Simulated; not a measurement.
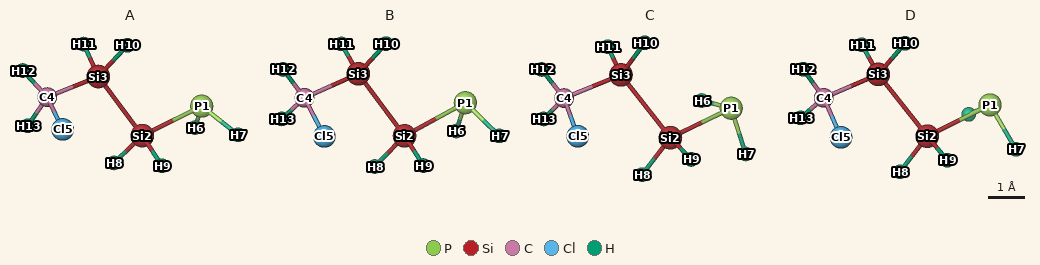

4 geometries from one relaxation of CH8ClPSi2, in shuffled order. The picture is a ball-and-stick view, seen from a free direction.

The run was meant to prepare an end point of a later path (inversion) calculation, from a guessed geometry; whether the relaxed structure still is that end point isn't judged here.

Computed with RKS PBE-D4/cc-pVDZ. (no spin polarisation; force threshold 0.015 eV/Å; at most 40 steps)

Put them in the order of the run, from the start to the converged end.

A, B, D, C. They are steps 0, 3, 8, 16, at +68.6 kJ/mol, +7.02 kJ/mol, +3.42 kJ/mol relative to the last. Over 15 accepted moves (16 points after the start) the energy falls by 68.6 kJ/mol. The largest force component goes from 3.8 to 0.011 eV/Å. The line search rejected the trial step at point 5 of the run, counted from 0. The atom that moves furthest after the best rigid fit is H7 (1.04 Å). By element the largest moves are H 1.04 Å, Si 0.34 Å, Cl 0.32 Å, P 0.31 Å, C 0.17 Å. Among the contacts that change: Si3–C4 1.803 → 1.919 Å, C4–H13 1.201 → 1.108 Å, P1–H6 1.356 → 1.447 Å, P1–Si2 2.214 → 2.297 Å. Bond angles that change, for instance: Si2–P1–H6 100.3° → 92.8°, Si2–P1–H7 99.6° → 93.5°, H6–P1–H7 98.3° → 92.6°. Among other motions, groups turn about P1–Si2 by about 60°. Cost: 61 s on 2 threads of Arm Neoverse V2, with other jobs on the host, peak memory 0.2 GiB.
